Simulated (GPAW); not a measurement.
# A GW chain in GPAW: PtSeS (1T monolayer), part 2 of 2

Wanted: ground state, empty states, screening and self-energy for PtSeS (1T monolayer).

GPAW 26.7.0; LDA and many-body steps on it, plane waves. Known limits of the many-body steps: not at the basis limit; no spin polarisation; d states lean on the start; no spin-orbit coupling.

So far. Step 4 (Bands along the symmetry lines): The gap is 1.513 eV, −0.010 eV from the run before at this level. Step 5 (Empty states on the mesh, 12×12×1 mesh, 255 bands): On this mesh the gap is 1.522 eV.

## 6. Screening and self-energy, 12×12×1 mesh, 114 bands, screening to 48 eV

Now the one-shot GW correction: screening in the RPA, then the self-energy of the levels asked for.

This step: G0W0 on LDA, plane waves, PAW.

run.py reads:

```python
import json
import numpy as np
from gpaw.mpi import world
from gpaw.response.g0w0 import G0W0

gw = G0W0('full.gpw',
    filename='gw',
    kpts=[0, 4, 5, 6],
    bands=(12, 16),
    ecut=48,
    nbands=114,
    truncation='2D',
    integrate_gamma='sphere',
    q0_correction=True,
    frequencies={'type': 'nonlinear', 'domega0': 0.15, 'omega2': 15.0},
    eta=0.1,
    nblocksmax=True)
gw.calculate()
res = {mode: {k: v for k, v in r.items() if k != 'sigma_eskwn'}
       for mode, r in gw.all_results.items()}

if world.rank == 0:
    with open('result.json', 'w') as f:
        json.dump(res, f, default=lambda x: x.tolist())
```

Command:

```
$ mpirun -n 8 gpaw python run.py
```

Numbers of over 12 decimals in the logs are rounded to 6 here.

Log:

```text
Using integrator: PointIntegrator
NonLinearFrequencyDescriptor(from 0.000 to 99.497 eV, 178 points)
Nonperiodic BCs:  [False False  True]
Using integrator: PointIntegrator
NonLinearFrequencyDescriptor(from 0.000 to 99.497 eV, 178 points)
Nonperiodic BCs:  [False False  True]
Applying analytical 2D correction to W:
    Evaluating Gamma point contribution to W on a 13x13x1 grid
  ___  _ _ _
 |   || | | |
 | | || | | |
 |__ ||_____|
 |___|

BZ k-points: Symmetries present (total): 6

  [... matrices ...]
144 k-points: 12 x 12 x 1 Monkhorst-Pack grid + [1/24,1/24,0.000000]
19 k-points in the irreducible part of the Brillouin zone
       k-points in crystal coordinates                weights
   0:    -0.00000000   -0.00000000    0.00000000          1/144
   1:     0.08333333   -0.00000000    0.00000000          6/144
   2:     0.16666667   -0.08333333    0.00000000          6/144
   3:     0.16666667   -0.00000000    0.00000000          6/144
   4:     0.25000000   -0.08333333    0.00000000         12/144
   5:     0.25000000   -0.00000000    0.00000000          6/144
   6:     0.33333333   -0.16666667    0.00000000          6/144
   7:     0.33333333   -0.08333333    0.00000000         12/144
   8:     0.33333333   -0.00000000    0.00000000          6/144
   9:     0.33333333    0.33333333    0.00000000          2/144
          ...
  18:     0.50000000    0.50000000    0.00000000          3/144

Distributing spins, k-points and bands (1 x 4 x 4) over 1 process
Number of blocks: 8

Quasi particle states:
k-points (IBZ indices): [0, 4, 5, 6]
Band range: (12, 16)
  [... matrices ...]
Computational parameters:
Plane wave cut-off: 48 eV
Number of bands: 114
Coulomb cutoff: 2D
Broadening: 0.1 eV

fxc modes: GW
Kernel: RPA
Using full-frequency real axis integration
Summing all q:

Calculating screened Coulomb potential
2D Coulomb truncation
NonLinearFrequencyDescriptor(from 0.000 to 99.497 eV, 178 points)
Removing empty qpoint cache files...

Calculating chi0 body with:
    Ground state adapter containing:
    Number of spins: 1
    Number of kpoints: 144
    Number of irreducible kpoints: 19
    Number of completely occupied states: 14
    Number of partially occupied states: 14
    Occupied states memory: 4.844970703125 M / cpu

    Linear response parametrization:
    q_c: [-2.0816681711721685e-17, -2.0816681711721685e-17, 0.0]
    Number of frequency points: 178
    Planewave cutoff: 48.0
    Number of bands: 114
    Number of planewaves: 111
    Broadening (eta): 0.1
    comm.size: 8
    kncomm.size: 1
    blockcomm.size: 8

    Memory estimate of potentially large arrays:
        chi0_wGG: 4.183079 M / cpu
Integrating chi0 body.

Symmetries of q_c:
    Direct symmetries (Uq -> q): 6
    Indirect symmetries (TUq -> q): 6
In total 12 allowed symmetries.

  [... matrices ...]
19 groups of equivalent kpoints. 86.805556% reduction.

Integral kind: spectral function
Integrating chi0 head and wings.

Symmetries of q_c:
    Direct symmetries (Uq -> q): 6
    Indirect symmetries (TUq -> q): 6
In total 12 allowed symmetries.

  [... matrices ...]
19 groups of equivalent kpoints. 86.805556% reduction.

Integral kind: spectral function wings

Calculating chi0 body with:
    Ground state adapter containing:
    Number of spins: 1
    Number of kpoints: 144
    Number of irreducible kpoints: 19
    Number of completely occupied states: 14
    Number of partially occupied states: 14
[... the further q-points ...]

Results:
f:      Occupation numbers
eps:     KS-eigenvalues [eV]
vxc:     KS vxc [eV]
exx:     Exact exchange [eV]
sigma:   Self-energies [eV]
dsigma:  Self-energy derivatives
Z:       Renormalization factors
qp:      QP-energies [eV]

k-point 0 (0): (-0.000, -0.000, 0.000)                GW
band       f     eps     vxc     exx   sigma  dsigma       Z      qp
                                                                   GW
  12   1.000  -1.369 -16.710 -18.153   1.607  -0.383   0.723  -1.250
  13   1.000  -1.369 -16.710 -18.153   1.607  -0.383   0.723  -1.250
  14   0.000   1.989 -21.179 -17.096  -2.022  -0.170   0.855   3.750
  15   0.000   1.989 -21.179 -17.097  -2.022  -0.170   0.855   3.750

k-point 1 (4): (0.250, -0.083, 0.000)                GW
band       f     eps     vxc     exx   sigma  dsigma       Z      qp
                                                                   GW
  12   1.000  -1.578 -19.305 -21.592   2.480  -0.379   0.725  -1.438
  13   1.000  -1.261 -17.954 -20.127   2.279  -0.390   0.719  -1.185
  14   0.000   0.442 -19.708 -16.175  -1.864  -0.338   0.747   1.689
  15   0.000   1.203 -19.732 -15.788  -2.187  -0.214   0.824   2.650

k-point 2 (5): (0.250, -0.000, 0.000)                GW
band       f     eps     vxc     exx   sigma  dsigma       Z      qp
                                                                   GW
  12   1.000  -1.647 -19.117 -21.342   2.422  -0.379   0.725  -1.504
  13   1.000  -1.437 -17.861 -20.117   2.342  -0.400   0.714  -1.375
  14   0.000   0.276 -19.644 -16.239  -1.775  -0.333   0.750   1.499
  15   0.000   1.507 -20.388 -16.253  -2.238  -0.174   0.851   3.122

k-point 3 (6): (0.333, -0.167, 0.000)                GW
band       f     eps     vxc     exx   sigma  dsigma       Z      qp
                                                                   GW
  12   1.000  -1.940 -20.950 -24.051   3.284  -0.402   0.713  -1.809
  13   1.000  -1.247 -18.112 -20.259   2.266  -0.384   0.722  -1.161
  14   0.000   0.605 -19.047 -15.375  -2.024  -0.349   0.741   1.827
  15   0.000   0.784 -20.120 -16.248  -2.120  -0.357   0.737   2.075
```

It took 8.9 min on 8 MPI ranks of Arm Neoverse V1, shared host; peak memory 4.1 GiB; 54 min of CPU time.

Numbers from this step:

```
G0W0 gap on the mesh                         : 2.660 eV
least direct G0W0 gap on the computed points : 2.874 eV
Z at the valence top                         : 0.7224
Z at the conduction bottom                   : 0.7505
starting gap on the mesh                     : 1.522 eV
k of the valence top                         : 0.3333, -0.1667, 0
k of the conduction bottom                   : 0.25, 0, 0
```

The gap on the mesh goes from 1.52 eV to 2.66 eV, a correction of +1.14 eV.

Limits: finite bands, cutoff and mesh; no spin polarisation; d states lean on the start; no spin-orbit coupling. v1 is the top filled band, c1 the lowest empty one. The levels before and after the correction (eV, zero at the valence-band top of each column):

|  | conduction bottom | valence top |
| --- | --- | --- |
| Kohn-Sham | 1.52 | 0.00 |
| G0W0 | 2.66 | 0.00 |

|  | level | energy (eV) |
| --- | --- | --- |
| Kohn-Sham | (0.25 0 0) v2 | -0.400 |
| Kohn-Sham | (0.25 0 0) v1 | -0.190 |
| Kohn-Sham | (0.25 0 0) c1 | 1.522 |
| Kohn-Sham | (0.25 0 0) c2 | 2.753 |
| Kohn-Sham | (0.333 -0.167 0) v2 | -0.693 |
| Kohn-Sham | (0.333 -0.167 0) v1 | 0.000 |
| Kohn-Sham | (0.333 -0.167 0) c1 | 1.852 |
| Kohn-Sham | (0.333 -0.167 0) c2 | 2.031 |
| G0W0 | (0.25 0 0) v2 | -0.343 |
| G0W0 | (0.25 0 0) v1 | -0.214 |
| G0W0 | (0.25 0 0) c1 | 2.660 |
| G0W0 | (0.25 0 0) c2 | 4.283 |
| G0W0 | (0.333 -0.167 0) v2 | -0.648 |
| G0W0 | (0.333 -0.167 0) v1 | 0.000 |
| G0W0 | (0.333 -0.167 0) c1 | 2.988 |
| G0W0 | (0.333 -0.167 0) c2 | 3.236 |

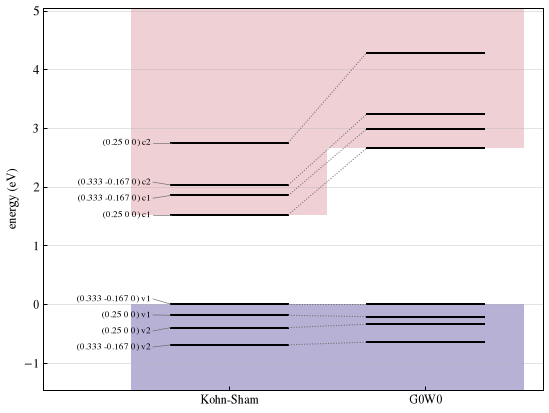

Levels before and after the correction. Shaded: valence and conduction bands.

## 7. Where the time went

Times are wall times on 8 MPI ranks of Arm Neoverse V1, shared host, good to a factor of about two.

| step | time | share | memory (GiB) |
| --- | --- | --- | --- |
| relaxation | 2.1 min | 12 % | 1.7 |
| ground state | 57 s | 6 % | 1.3 |
| bands along the symmetry lines | 68 s | 7 % | 1.4 |
| empty states on the mesh | 3.7 min | 22 % | 7.9 |
| screening and self-energy | 8.9 min | 53 % | 4.1 |

## 8. What came out

```json
{
  "LDA gap": "1.51 eV, indirect",
  "G0W0 gap on the mesh": "2.66 eV",
  "GW settings": "12×12×1 mesh, 114 bands, screening to 48 eV, full frequency, Hilbert transform",
  "known limits": "not at the basis limit; no spin polarisation; d states lean on the start; no spin-orbit coupling"
}
```

**Reading.** G0W0 moves the gap on the mesh from 1.52 eV to 2.66 eV (+1.14 eV), with Z of 0.72 and 0.75 at the edges. The dearest step here is «screening and self-energy». Bands and cutoff are finite, so the gap is not at the basis limit. The miss can reach some tenths of an eV and take either sign; the mesh is an error of its own. These stock PAW sets were not made for GW; the filled d or f shell of Se lies in the frozen core, which bears on start and correction. The runs have no spin polarisation. For a closed low-spin shell that is the natural state; where a d or f shell is open it is a constraint, and the gap is then not the crystal's own. With d states at the gap, one-shot GW leans hard on its start. The many-body steps are scalar-relativistic: spin-orbit coupling is not in them.

[Paths, hosts, dates, memory and timing lines, banners, echoed tables and standing remarks are left out of the program output.]

[Logs are printed without paths, hosts, clocks, repeated set-up lines and the standing remarks that a program may print on its own settings, such as how far it seeks lower states.]

[Runs of the session that timed out or met a known fault of the program may be left out.]

[Hosts, paths, dates, database ids (printed as entryN), source tags and the programs' standing remarks are cut or masked in the printed files.]
